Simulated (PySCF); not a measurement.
**C$_{9}$H$_{17}$N (SMILES C=C[C@H](N(C)C)C1(C)CC1): density, localisation and related maps**

```xyz
27

C    -0.4895    2.7716   -0.4123
C    -0.1625    1.5599   -0.8193
C     0.1587    0.4171    0.1014
N     1.3803   -0.2579   -0.3396
C     2.4841    0.6733   -0.4556
C     1.7453   -1.3540    0.5342
C    -1.0345   -0.5404    0.0927
C    -1.2256   -1.2849   -1.2108
C    -2.2646   -0.1034    0.8351
C    -1.4202   -1.2173    1.3775
H    -0.7512    3.5558   -1.1025
H    -0.5105    3.0346    0.6332
H    -0.1431    1.3138   -1.8713
H     0.2811    0.8116    1.1299
H     2.2219    1.4692   -1.1495
H     3.3526    0.1427   -0.8441
H     2.7561    1.1294    0.5104
H     0.9427   -2.0855    0.5669
H     2.6380   -1.8352    0.1358
H     1.9603   -1.0199    1.5626
H    -1.6415   -0.6236   -1.9689
H    -1.9090   -2.1204   -1.0771
H    -0.2707   -1.6603   -1.5698
H    -3.2267   -0.3496    0.4121
H    -2.2476    0.8475    1.3456
H    -1.8095   -2.2239    1.3314
H    -0.8344   -1.0237    2.2641
```

Geometry: GFN2-xTB.

Level of theory: PBE0/6-31G*, SCF density, gas phase, non-relativistic (PySCF 2.14.0).

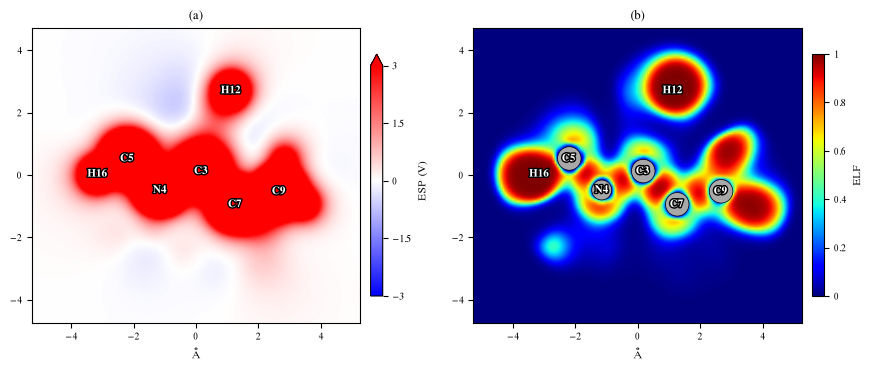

Figure 1. (a) molecular electrostatic potential; (b) ELF on the plane of atoms C3, N4 and C5. Grey discs cover the atomic cores in the ELF map.

> What do the fields say about this system?

- Atoms in the plane: C, N and H.
- C–N (1.46 Å): the ELF peaks at about 0.90 between the atoms, as expected for a covalent bond.
- C–H (1.09 Å): the ELF climbs to about 1 towards the hydrogen, as it does in any bond to H: a covalent bond by its length.
- C–C (1.50 Å): the ELF peaks at about 0.90 between the atoms, as expected for localised, covalent bonding.
- In this plane, outside the dense part of the molecule, the potential is most negative (−0.6 V) near C1, which lies off the plane.

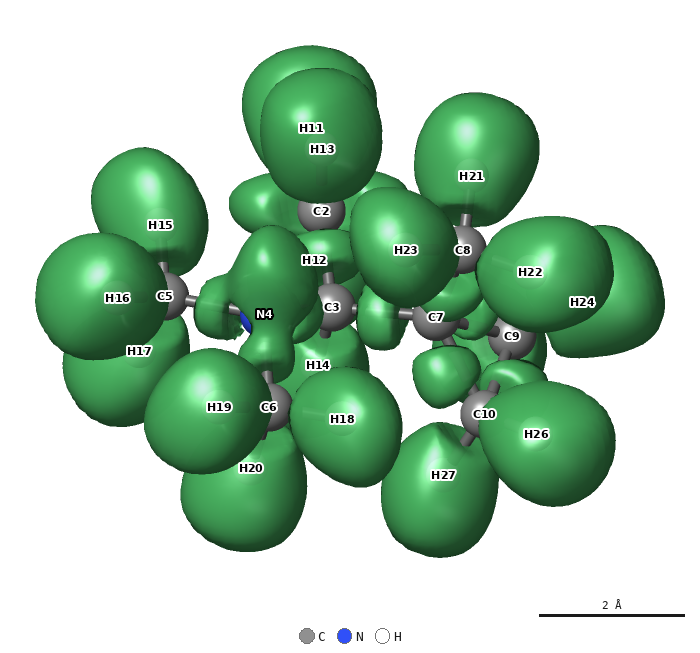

Figure 2. Isosurface of the ELF at 0.75 (green), seen at an oblique angle. Only the valence region is drawn (cores and ρ < 0.01 e/Å³ removed).

> Identify the bonds, lone pairs and shells in this picture.

The ELF exceeds this value in seven regions between bonded C–C atoms (shared pairs), 17 regions around hydrogen nuclei and one region on N in which the atom's valence shell and bonds are merged. Along the contacts the grid gives the following. C–C (1.32 Å): the ELF peaks at about 0.90 between the atoms: a multiple bond. C–N (1.45 Å): the ELF peaks at about 0.95 between the atoms, as expected for localised, covalent bonding.

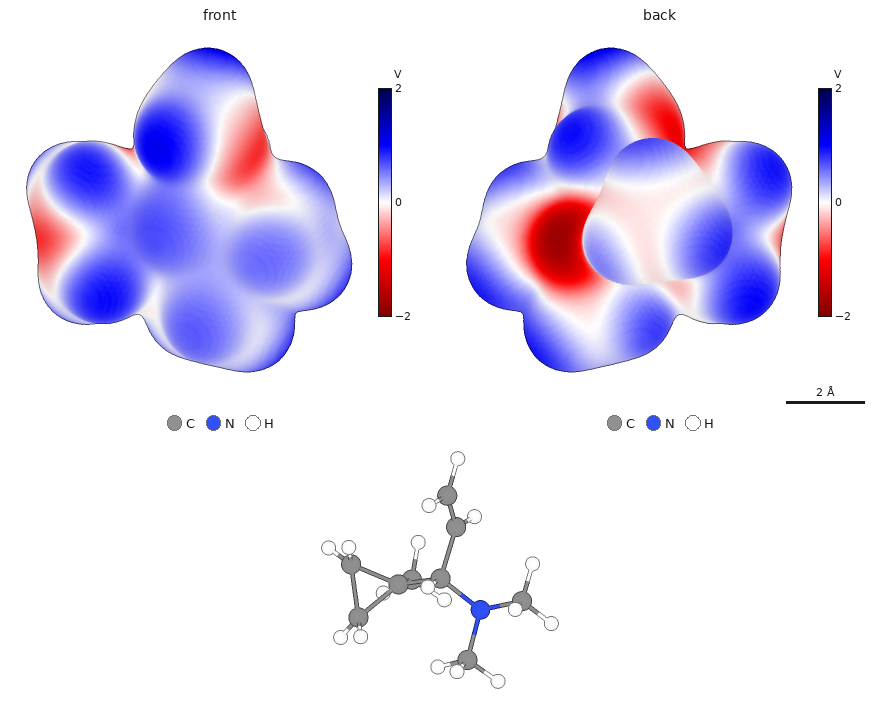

Figure 3. The molecular electrostatic potential painted on the density surface at 0.004 e/bohr³, seen from the front and from behind; the colour scale runs from red (negative) to blue (positive). The bare structure is drawn below in the same view.

> Where is the surface potential most negative and most positive?

The most negative region (about −1.7 V, or −39 kcal/mol for a unit charge) lies over N4, the most positive (about +1.0 V, or +23 kcal/mol for a unit charge) over H11, H12 and H26. N4 is a likely acceptor of a hydrogen bond.

> What dipole moment does the calculation give?

Its dipole moment is 0.39 D.

The PBE0/6-31G* NMR shielding run behind this (27 atoms in its input) needed 41 s on one thread of Arm Neoverse V2, with a peak memory of 0.86 GiB. The host was shared with other jobs.
